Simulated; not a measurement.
## Molecular dynamics of SiNH₇O (part 1 of 4)

SiNH₇O, computed with RHF/def2-SVP.

It belongs to a series of runs on one base structure; here: dynamics from the highest image of the converged band. Figures and captions count atoms from 1; the log counts them from 0 in places.

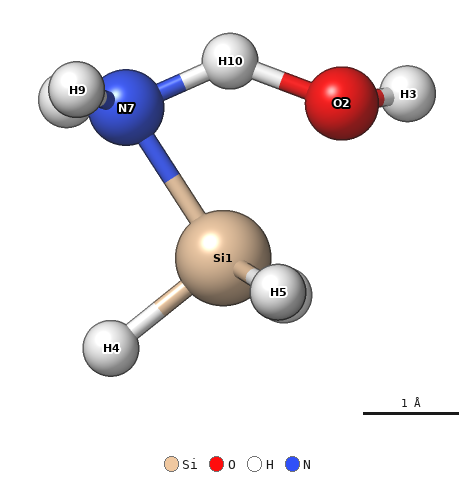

Figure 1. The structure as given in the input (ball-and-stick view, seen on its broad side; atoms are numbered from 1 in the order of the input).

Summary

| quantity | value |
| --- | --- |
| outcome | finished |
| mean temperature over the second half | 1270 K |
| trajectory | 200 steps, 100 fs |
| ensemble | nve |
| temperature in the input | 100.0 K |
| time step | 0.5 fs |
| potential energy (last step) | −11486.5931 eV |
| mean-field energy (last step) | −11486.5931 eV |
| largest force (length of the vector) (last step) | 4.632 eV/Å |
| hardware | 1 thread of Arm Neoverse V1, 24 GiB of memory available, shared host |
| wall time | 3.9 min |
| peak memory | 0.16 GiB |

Notes

So short a trajectory is not equilibrated.

The input
```yaml
crystal:
  periodic: [false, false, false]
  atoms:
    - { symbol: Si, position_ang: [0.160629, -0.260723, -0.026334] }
    - { symbol: O, position_ang: [-0.436089, -0.268819, 1.936542] }
    - { symbol: H, position_ang: [-1.331214, -0.437524, 2.186519] }
    - { symbol: H, position_ang: [0.831848, -0.511887, -1.363506] }
    - { symbol: H, position_ang: [0.465115, 1.171433, 0.1443] }
    - { symbol: H, position_ang: [-1.198574, -0.746121, -0.360693] }
    - { symbol: "N", position_ang: [1.241629, -1.451443, 0.960148] }
    - { symbol: H, position_ang: [1.244172, -2.400295, 0.623676] }
    - { symbol: H, position_ang: [2.197499, -1.156826, 1.079399] }
    - { symbol: H, position_ang: [0.473986, -1.139293, 1.829246] }
basis:
  gaussian: { orbitals: def2-SVP }
hamiltonian:
  xc: hf
md:
  timestep: 0.5
  n_steps: 200
  ensemble: nve
  temperature: 100.0
  initial_velocities: maxwell_boltzmann
  seed: 6856
```

Command:
```bash
dft run input.yaml --threads 1 --pin off --max-ram 2048MiB --backend cpu --events-out ev --progress --plain --runs-dir out
```

The program's output
```
Engine: dft, aarch64-unknown-linux-gnu
Functional definition: HF
  exchange = exact_x
  correlation = 0
854 factors; integrals over basis functions are off by at most 5.5e-4 eV
mean field evaluation 1: about -11482.4438 eV, gradient 3.8e1 eV
mean field evaluation 2: about -11482.4762 eV, gradient 3.8e1 eV
mean field evaluation 4: about -11485.4229 eV, gradient 2.9e0 eV
mean field evaluation 8: about -11485.4548 eV, gradient 1.1e-4 eV
mean field -11485.45478182 eV, -422.0826781109 hartree, gradient 1.4e-5 eV, S^2 0.000000; 0 other end points of the search recorded, 0 dependent functions left out
the calculation of the forces begins
reference -11485.45478182 eV, -422.0826781109 hartree; 18, 18 occupied and 63, 63 virtual orbitals, 854 factors
md step     0: t =     0.00 fs  T =   100.0 K  F+E_penalty+E_count = -11485.45478182 eV  E_kin = 0.103408 eV  conserved = -11485.35137382 eV  (31 SCF iters)
these checks for a lower state are left out or cut short: starts, cluster_reference, orbital_swaps, neighbouring_geometries, increment
854 factors; integrals over basis functions are off by at most 5.6e-4 eV
mean field evaluation 16: about -11485.4524 eV, gradient 1.7e-3 eV
mean field -11485.45240493 eV, -422.0825907618 hartree, gradient 1.5e-5 eV, S^2 0.000000; 0 other end points of the search recorded, 0 dependent functions left out
the calculation of the forces begins
reference -11485.45240493 eV, -422.0825907618 hartree; 18, 18 occupied and 63, 63 virtual orbitals, 854 factors
md step     1: t =     0.50 fs  T =    97.8 K  F+E_penalty+E_count = -11485.45240493 eV  E_kin = 0.101094 eV  conserved = -11485.35131115 eV  (33 SCF iters)
[... from here on the SCF iterations and repeated set-up lines of each step are left out, up to the last step ...]
md step     2: t =     1.00 fs  T =    91.9 K  F+E_penalty+E_count = -11485.44618406 eV  E_kin = 0.095019 eV  conserved = -11485.35116534 eV  (26 SCF iters)
md step     3: t =     1.50 fs  T =    84.5 K  F+E_penalty+E_count = -11485.43836763 eV  E_kin = 0.087375 eV  conserved = -11485.35099298 eV  (26 SCF iters)
md step     4: t =     2.00 fs  T =    78.1 K  F+E_penalty+E_count = -11485.43164174 eV  E_kin = 0.080792 eV  conserved = -11485.35084977 eV  (26 SCF iters)
md step     5: t =     2.50 fs  T =    74.9 K  F+E_penalty+E_count = -11485.42825113 eV  E_kin = 0.077480 eV  conserved = -11485.35077068 eV  (25 SCF iters)
md step     6: t =     3.00 fs  T =    76.1 K  F+E_penalty+E_count = -11485.42944361 eV  E_kin = 0.078684 eV  conserved = -11485.35075966 eV  (26 SCF iters)
md step     7: t =     3.50 fs  T =    81.8 K  F+E_penalty+E_count = -11485.43540549 eV  E_kin = 0.084614 eV  conserved = -11485.35079132 eV  (33 SCF iters)
md step     8: t =     4.00 fs  T =    91.7 K  F+E_penalty+E_count = -11485.44566634 eV  E_kin = 0.094845 eV  conserved = -11485.35082168 eV  (31 SCF iters)
md step     9: t =     4.50 fs  T =   105.4 K  F+E_penalty+E_count = -11485.45979922 eV  E_kin = 0.108993 eV  conserved = -11485.35080591 eV  (32 SCF iters)
md step    10: t =     5.00 fs  T =   123.2 K  F+E_penalty+E_count = -11485.47813127 eV  E_kin = 0.127410 eV  conserved = -11485.35072089 eV  (32 SCF iters)
md step    11: t =     5.50 fs  T =   146.5 K  F+E_penalty+E_count = -11485.50210862 eV  E_kin = 0.151520 eV  conserved = -11485.35058852 eV  (32 SCF iters)
md step    12: t =     6.00 fs  T =   177.4 K  F+E_penalty+E_count = -11485.53397064 eV  E_kin = 0.183482 eV  conserved = -11485.35048842 eV  (31 SCF iters)
md step    13: t =     6.50 fs  T =   217.6 K  F+E_penalty+E_count = -11485.57556984 eV  E_kin = 0.225022 eV  conserved = -11485.35054750 eV  (31 SCF iters)
md step    14: t =     7.00 fs  T =   266.5 K  F+E_penalty+E_count = -11485.62653439 eV  E_kin = 0.275633 eV  conserved = -11485.35090173 eV  (31 SCF iters)
md step    15: t =     7.50 fs  T =   319.9 K  F+E_penalty+E_count = -11485.68238339 eV  E_kin = 0.330751 eV  conserved = -11485.35163199 eV  (30 SCF iters)
md step    16: t =     8.00 fs  T =   368.4 K  F+E_penalty+E_count = -11485.73359631 eV  E_kin = 0.380939 eV  conserved = -11485.35265684 eV  (31 SCF iters)
md step    17: t =     8.50 fs  T =   400.0 K  F+E_penalty+E_count = -11485.76719954 eV  E_kin = 0.413614 eV  conserved = -11485.35358544 eV  (30 SCF iters)
md step    18: t =     9.00 fs  T =   405.3 K  F+E_penalty+E_count = -11485.77281061 eV  E_kin = 0.419125 eV  conserved = -11485.35368575 eV  (30 SCF iters)
md step    19: t =     9.50 fs  T =   387.3 K  F+E_penalty+E_count = -11485.75289288 eV  E_kin = 0.400499 eV  conserved = -11485.35239437 eV  (31 SCF iters)
md step    20: t =    10.00 fs  T =   366.5 K  F+E_penalty+E_count = -11485.72931616 eV  E_kin = 0.378948 eV  conserved = -11485.35036821 eV  (33 SCF iters)
md step    21: t =    10.50 fs  T =   370.3 K  F+E_penalty+E_count = -11485.73242225 eV  E_kin = 0.382889 eV  conserved = -11485.34953313 eV  (31 SCF iters)
md step    22: t =    11.00 fs  T =   409.2 K  F+E_penalty+E_count = -11485.77409160 eV  E_kin = 0.423169 eV  conserved = -11485.35092271 eV  (30 SCF iters)
md step    23: t =    11.50 fs  T =   465.0 K  F+E_penalty+E_count = -11485.83409706 eV  E_kin = 0.480893 eV  conserved = -11485.35320385 eV  (30 SCF iters)
md step    24: t =    12.00 fs  T =   506.8 K  F+E_penalty+E_count = -11485.87851707 eV  E_kin = 0.524058 eV  conserved = -11485.35445911 eV  (31 SCF iters)
md step    25: t =    12.50 fs  T =   515.5 K  F+E_penalty+E_count = -11485.88720283 eV  E_kin = 0.533042 eV  conserved = -11485.35416040 eV  (30 SCF iters)
md step    26: t =    13.00 fs  T =   493.2 K  F+E_penalty+E_count = -11485.86296403 eV  E_kin = 0.510040 eV  conserved = -11485.35292449 eV  (30 SCF iters)
md step    27: t =    13.50 fs  T =   456.6 K  F+E_penalty+E_count = -11485.82369654 eV  E_kin = 0.472195 eV  conserved = -11485.35150187 eV  (30 SCF iters)
md step    28: t =    14.00 fs  T =   426.3 K  F+E_penalty+E_count = -11485.79118201 eV  E_kin = 0.440837 eV  conserved = -11485.35034490 eV  (32 SCF iters)
md step    29: t =    14.50 fs  T =   419.7 K  F+E_penalty+E_count = -11485.78361986 eV  E_kin = 0.433952 eV  conserved = -11485.34966791 eV  (31 SCF iters)
md step    30: t =    15.00 fs  T =   446.9 K  F+E_penalty+E_count = -11485.81173524 eV  E_kin = 0.462135 eV  conserved = -11485.34959990 eV  (31 SCF iters)
md step    31: t =    15.50 fs  T =   508.9 K  F+E_penalty+E_count = -11485.87647728 eV  E_kin = 0.526226 eV  conserved = -11485.35025108 eV  (32 SCF iters)
md step    32: t =    16.00 fs  T =   595.4 K  F+E_penalty+E_count = -11485.96739878 eV  E_kin = 0.615737 eV  conserved = -11485.35166220 eV  (30 SCF iters)
md step    33: t =    16.50 fs  T =   685.6 K  F+E_penalty+E_count = -11486.06255093 eV  E_kin = 0.708918 eV  conserved = -11485.35363322 eV  (30 SCF iters)
md step    34: t =    17.00 fs  T =   751.5 K  F+E_penalty+E_count = -11486.13254039 eV  E_kin = 0.777097 eV  conserved = -11485.35544308 eV  (30 SCF iters)
md step    35: t =    17.50 fs  T =   770.5 K  F+E_penalty+E_count = -11486.15254331 eV  E_kin = 0.796797 eV  conserved = -11485.35574623 eV  (30 SCF iters)
md step    36: t =    18.00 fs  T =   743.5 K  F+E_penalty+E_count = -11486.12230502 eV  E_kin = 0.768839 eV  conserved = -11485.35346644 eV  (31 SCF iters)
md step    37: t =    18.50 fs  T =   705.4 K  F+E_penalty+E_count = -11486.07931750 eV  E_kin = 0.729456 eV  conserved = -11485.34986194 eV  (30 SCF iters)
md step    38: t =    19.00 fs  T =   704.8 K  F+E_penalty+E_count = -11486.07742938 eV  E_kin = 0.728845 eV  conserved = -11485.34858418 eV  (30 SCF iters)
md step    39: t =    19.50 fs  T =   758.2 K  F+E_penalty+E_count = -11486.13513184 eV  E_kin = 0.784008 eV  conserved = -11485.35112380 eV  (31 SCF iters)
md step    40: t =    20.00 fs  T =   832.5 K  F+E_penalty+E_count = -11486.21537233 eV  E_kin = 0.860840 eV  conserved = -11485.35453236 eV  (31 SCF iters)
md step    41: t =    20.50 fs  T =   880.1 K  F+E_penalty+E_count = -11486.26591531 eV  E_kin = 0.910131 eV  conserved = -11485.35578422 eV  (31 SCF iters)
md step    42: t =    21.00 fs  T =   879.2 K  F+E_penalty+E_count = -11486.26391699 eV  E_kin = 0.909143 eV  conserved = -11485.35477431 eV  (34 SCF iters)
md step    43: t =    21.50 fs  T =   839.6 K  F+E_penalty+E_count = -11486.22102974 eV  E_kin = 0.868168 eV  conserved = -11485.35286164 eV  (31 SCF iters)
md step    44: t =    22.00 fs  T =   786.9 K  F+E_penalty+E_count = -11486.16486875 eV  E_kin = 0.813755 eV  conserved = -11485.35111326 eV  (31 SCF iters)
md step    45: t =    22.50 fs  T =   746.9 K  F+E_penalty+E_count = -11486.12228505 eV  E_kin = 0.772318 eV  conserved = -11485.34996705 eV  (32 SCF iters)
md step    46: t =    23.00 fs  T =   736.8 K  F+E_penalty+E_count = -11486.11143636 eV  E_kin = 0.761901 eV  conserved = -11485.34953536 eV  (25 SCF iters)
md step    47: t =    23.50 fs  T =   763.3 K  F+E_penalty+E_count = -11486.13918449 eV  E_kin = 0.789307 eV  conserved = -11485.34987717 eV  (24 SCF iters)
md step    48: t =    24.00 fs  T =   820.9 K  F+E_penalty+E_count = -11486.19995835 eV  E_kin = 0.848904 eV  conserved = -11485.35105412 eV  (32 SCF iters)
md step    49: t =    24.50 fs  T =   891.9 K  F+E_penalty+E_count = -11486.27524599 eV  E_kin = 0.922287 eV  conserved = -11485.35295924 eV  (30 SCF iters)
md step    50: t =    25.00 fs  T =   949.1 K  F+E_penalty+E_count = -11486.33636149 eV  E_kin = 0.981422 eV  conserved = -11485.35493907 eV  (31 SCF iters)
md step    51: t =    25.50 fs  T =   967.2 K  F+E_penalty+E_count = -11486.35572510 eV  E_kin = 1.000176 eV  conserved = -11485.35554901 eV  (31 SCF iters)
md step    52: t =    26.00 fs  T =   943.1 K  F+E_penalty+E_count = -11486.32865746 eV  E_kin = 0.975249 eV  conserved = -11485.35340861 eV  (30 SCF iters)
md step    53: t =    26.50 fs  T =   910.3 K  F+E_penalty+E_count = -11486.29088720 eV  E_kin = 0.941272 eV  conserved = -11485.34961527 eV  (31 SCF iters)
md step    54: t =    27.00 fs  T =   919.4 K  F+E_penalty+E_count = -11486.29891043 eV  E_kin = 0.950700 eV  conserved = -11485.34821076 eV  (30 SCF iters)
md step    55: t =    27.50 fs  T =   988.1 K  F+E_penalty+E_count = -11486.37281806 eV  E_kin = 1.021750 eV  conserved = -11485.35106793 eV  (30 SCF iters)
md step    56: t =    28.00 fs  T =  1079.5 K  F+E_penalty+E_count = -11486.47116600 eV  E_kin = 1.116242 eV  conserved = -11485.35492367 eV  (30 SCF iters)
md step    57: t =    28.50 fs  T =  1140.1 K  F+E_penalty+E_count = -11486.53534985 eV  E_kin = 1.178997 eV  conserved = -11485.35635319 eV  (31 SCF iters)
md step    58: t =    29.00 fs  T =  1145.4 K  F+E_penalty+E_count = -11486.53971425 eV  E_kin = 1.184429 eV  conserved = -11485.35528503 eV  (31 SCF iters)
md step    59: t =    29.50 fs  T =  1105.6 K  F+E_penalty+E_count = -11486.49656688 eV  E_kin = 1.143297 eV  conserved = -11485.35326974 eV  (30 SCF iters)
md step    60: t =    30.00 fs  T =  1047.8 K  F+E_penalty+E_count = -11486.43500665 eV  E_kin = 1.083537 eV  conserved = -11485.35146962 eV  (30 SCF iters)
md step    61: t =    30.50 fs  T =   998.4 K  F+E_penalty+E_count = -11486.38270289 eV  E_kin = 1.032383 eV  conserved = -11485.35032033 eV  (31 SCF iters)
md step    62: t =    31.00 fs  T =   974.8 K  F+E_penalty+E_count = -11486.35793293 eV  E_kin = 1.008046 eV  conserved = -11485.34988713 eV  (31 SCF iters)
md step    63: t =    31.50 fs  T =   984.0 K  F+E_penalty+E_count = -11486.36768072 eV  E_kin = 1.017514 eV  conserved = -11485.35016654 eV  (32 SCF iters)
md step    64: t =    32.00 fs  T =  1021.4 K  F+E_penalty+E_count = -11486.40742169 eV  E_kin = 1.056245 eV  conserved = -11485.35117660 eV  (32 SCF iters)
md step    65: t =    32.50 fs  T =  1071.8 K  F+E_penalty+E_count = -11486.46118004 eV  E_kin = 1.108331 eV  conserved = -11485.35284873 eV  (34 SCF iters)
md step    66: t =    33.00 fs  T =  1111.0 K  F+E_penalty+E_count = -11486.50355581 eV  E_kin = 1.148837 eV  conserved = -11485.35471873 eV  (31 SCF iters)
md step    67: t =    33.50 fs  T =  1114.6 K  F+E_penalty+E_count = -11486.50817983 eV  E_kin = 1.152575 eV  conserved = -11485.35560521 eV  (30 SCF iters)
md step    68: t =    34.00 fs  T =  1075.5 K  F+E_penalty+E_count = -11486.46619498 eV  E_kin = 1.112163 eV  conserved = -11485.35403226 eV  (30 SCF iters)
md step    69: t =    34.50 fs  T =  1021.2 K  F+E_penalty+E_count = -11486.40621437 eV  E_kin = 1.055977 eV  conserved = -11485.35023689 eV  (29 SCF iters)
md step    70: t =    35.00 fs  T =  1004.8 K  F+E_penalty+E_count = -11486.38671625 eV  E_kin = 1.039025 eV  conserved = -11485.34769173 eV  (30 SCF iters)
md step    71: t =    35.50 fs  T =  1059.2 K  F+E_penalty+E_count = -11486.44484647 eV  E_kin = 1.095338 eV  conserved = -11485.34950891 eV  (30 SCF iters)
md step    72: t =    36.00 fs  T =  1160.6 K  F+E_penalty+E_count = -11486.55382476 eV  E_kin = 1.200104 eV  conserved = -11485.35372086 eV  (29 SCF iters)
md step    73: t =    36.50 fs  T =  1251.0 K  F+E_penalty+E_count = -11486.64986936 eV  E_kin = 1.293600 eV  conserved = -11485.35626978 eV  (30 SCF iters)
md step    74: t =    37.00 fs  T =  1290.4 K  F+E_penalty+E_count = -11486.69031194 eV  E_kin = 1.334349 eV  conserved = -11485.35596295 eV  (30 SCF iters)
md step    75: t =    37.50 fs  T =  1277.2 K  F+E_penalty+E_count = -11486.67479393 eV  E_kin = 1.320719 eV  conserved = -11485.35407527 eV  (30 SCF iters)
md step    76: t =    38.00 fs  T =  1235.1 K  F+E_penalty+E_count = -11486.62925214 eV  E_kin = 1.277214 eV  conserved = -11485.35203836 eV  (30 SCF iters)
md step    77: t =    38.50 fs  T =  1193.1 K  F+E_penalty+E_count = -11486.58429767 eV  E_kin = 1.233722 eV  conserved = -11485.35057555 eV  (30 SCF iters)
md step    78: t =    39.00 fs  T =  1173.0 K  F+E_penalty+E_count = -11486.56284346 eV  E_kin = 1.212943 eV  conserved = -11485.34990087 eV  (31 SCF iters)
md step    79: t =    39.50 fs  T =  1185.2 K  F+E_penalty+E_count = -11486.57567284 eV  E_kin = 1.225623 eV  conserved = -11485.35004943 eV  (32 SCF iters)
md step    80: t =    40.00 fs  T =  1227.5 K  F+E_penalty+E_count = -11486.62037024 eV  E_kin = 1.269331 eV  conserved = -11485.35103877 eV  (31 SCF iters)
md step    81: t =    40.50 fs  T =  1284.7 K  F+E_penalty+E_count = -11486.68124346 eV  E_kin = 1.328433 eV  conserved = -11485.35281059 eV  (31 SCF iters)
md step    82: t =    41.00 fs  T =  1330.9 K  F+E_penalty+E_count = -11486.73116877 eV  E_kin = 1.376235 eV  conserved = -11485.35493420 eV  (31 SCF iters)
md step    83: t =    41.50 fs  T =  1337.9 K  F+E_penalty+E_count = -11486.73971640 eV  E_kin = 1.383519 eV  conserved = -11485.35619751 eV  (31 SCF iters)
md step    84: t =    42.00 fs  T =  1293.5 K  F+E_penalty+E_count = -11486.69248585 eV  E_kin = 1.337616 eV  conserved = -11485.35486938 eV  (31 SCF iters)
md step    85: t =    42.50 fs  T =  1222.5 K  F+E_penalty+E_count = -11486.61501933 eV  E_kin = 1.264186 eV  conserved = -11485.35083376 eV  (30 SCF iters)
md step    86: t =    43.00 fs  T =  1181.8 K  F+E_penalty+E_count = -11486.56977998 eV  E_kin = 1.222059 eV  conserved = -11485.34772148 eV  (31 SCF iters)
md step    87: t =    43.50 fs  T =  1211.7 K  F+E_penalty+E_count = -11486.60226282 eV  E_kin = 1.253001 eV  conserved = -11485.34926192 eV  (30 SCF iters)
md step    88: t =    44.00 fs  T =  1292.6 K  F+E_penalty+E_count = -11486.69016664 eV  E_kin = 1.336654 eV  conserved = -11485.35351287 eV  (34 SCF iters)
md step    89: t =    44.50 fs  T =  1367.0 K  F+E_penalty+E_count = -11486.76964316 eV  E_kin = 1.413614 eV  conserved = -11485.35602885 eV  (31 SCF iters)
md step    90: t =    45.00 fs  T =  1395.2 K  F+E_penalty+E_count = -11486.79840611 eV  E_kin = 1.442773 eV  conserved = -11485.35563350 eV  (31 SCF iters)
md step    91: t =    45.50 fs  T =  1376.5 K  F+E_penalty+E_count = -11486.77716135 eV  E_kin = 1.423373 eV  conserved = -11485.35378825 eV  (31 SCF iters)
md step    92: t =    46.00 fs  T =  1333.7 K  F+E_penalty+E_count = -11486.73112327 eV  E_kin = 1.379194 eV  conserved = -11485.35192927 eV  (31 SCF iters)
md step    93: t =    46.50 fs  T =  1293.6 K  F+E_penalty+E_count = -11486.68832127 eV  E_kin = 1.337682 eV  conserved = -11485.35063909 eV  (33 SCF iters)
md step    94: t =    47.00 fs  T =  1275.6 K  F+E_penalty+E_count = -11486.66908856 eV  E_kin = 1.319038 eV  conserved = -11485.35005013 eV  (33 SCF iters)
md step    95: t =    47.50 fs  T =  1288.7 K  F+E_penalty+E_count = -11486.68286117 eV  E_kin = 1.332656 eV  conserved = -11485.35020506 eV  (33 SCF iters)
md step    96: t =    48.00 fs  T =  1330.6 K  F+E_penalty+E_count = -11486.72708456 eV  E_kin = 1.375932 eV  conserved = -11485.35115226 eV  (33 SCF iters)
md step    97: t =    48.50 fs  T =  1386.6 K  F+E_penalty+E_count = -11486.78665372 eV  E_kin = 1.433815 eV  conserved = -11485.35283858 eV  (33 SCF iters)
md step    98: t =    49.00 fs  T =  1431.8 K  F+E_penalty+E_count = -11486.83548659 eV  E_kin = 1.480640 eV  conserved = -11485.35484684 eV  (31 SCF iters)
md step    99: t =    49.50 fs  T =  1438.9 K  F+E_penalty+E_count = -11486.84404403 eV  E_kin = 1.487927 eV  conserved = -11485.35611658 eV  (32 SCF iters)
md step   100: t =    50.00 fs  T =  1393.4 K  F+E_penalty+E_count = -11486.79607831 eV  E_kin = 1.440854 eV  conserved = -11485.35522469 eV  (31 SCF iters)
md step   101: t =    50.50 fs  T =  1311.9 K  F+E_penalty+E_count = -11486.70862730 eV  E_kin = 1.356652 eV  conserved = -11485.35197494 eV  (31 SCF iters)
md step   102: t =    51.00 fs  T =  1240.6 K  F+E_penalty+E_count = -11486.63185619 eV  E_kin = 1.282906 eV  conserved = -11485.34894995 eV  (31 SCF iters)
md step   103: t =    51.50 fs  T =  1219.8 K  F+E_penalty+E_count = -11486.61055143 eV  E_kin = 1.261346 eV  conserved = -11485.34920533 eV  (31 SCF iters)
md step   104: t =    52.00 fs  T =  1247.1 K  F+E_penalty+E_count = -11486.64162559 eV  E_kin = 1.289576 eV  conserved = -11485.35204936 eV  (32 SCF iters)
md step   105: t =    52.50 fs  T =  1284.8 K  F+E_penalty+E_count = -11486.68290583 eV  E_kin = 1.328565 eV  conserved = -11485.35434114 eV  (31 SCF iters)
```
